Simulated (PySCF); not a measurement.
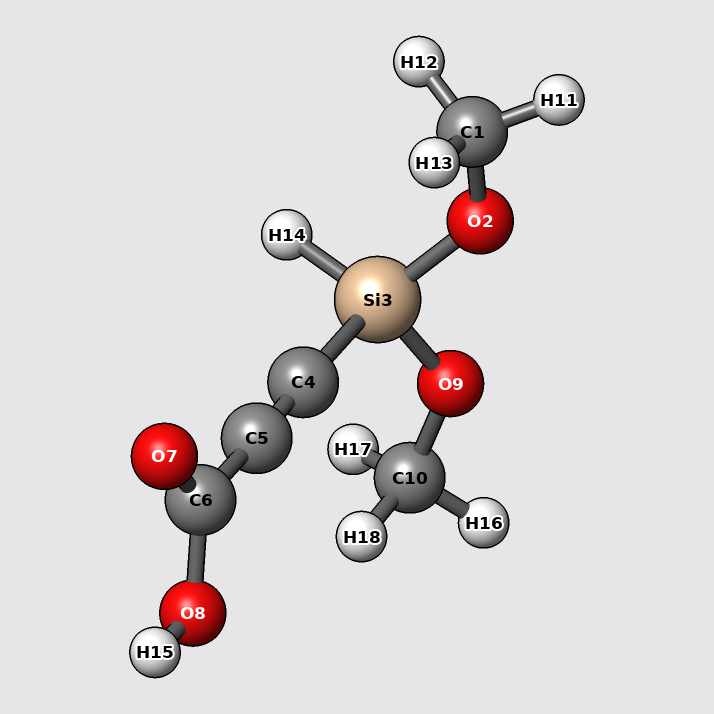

Every bond is drawn as one stick. The computed structure is the end point of a GFN2-xTB optimisation. No frequency run is at hand to confirm it as a minimum. Level of theory: PBE0/pcSseg-1 (PySCF 2.14.0).

List the Mayer bond orders of C1–O2, O2–Si3, Si3–C4, Si3–O9, C4–C5, C5–C6, C6–O7, C6–O8, O9–C10 (bonds between heavy atoms, one of each equivalent set).

| bond | Mayer order | length (Å) |
| --- | --- | --- |
| C1–O2 | 0.89 | 1.393 |
| O2–Si3 | 1.05 | 1.608 |
| Si3–C4 | 0.82 | 1.872 |
| Si3–O9 | 1.05 | 1.609 |
| C4–C5 | 2.31 | 1.207 |
| C5–C6 | 1.01 | 1.439 |
| C6–O7 | 1.93 | 1.203 |
| C6–O8 | 1.19 | 1.341 |
| O9–C10 | 0.89 | 1.393 |

The geometry is semi-empirical. Around Si such bond lengths and angles can be off by a tenth of an ångström or more and by several degrees, and values that hang on the shape move with them.

Timing: the PBE0/pcSseg-1 NMR shielding run behind this (18 atoms in its input) took 52 s on one thread of Arm Neoverse V2, with a peak memory of 0.95 GiB. The host was shared with other jobs, which can slow a run.
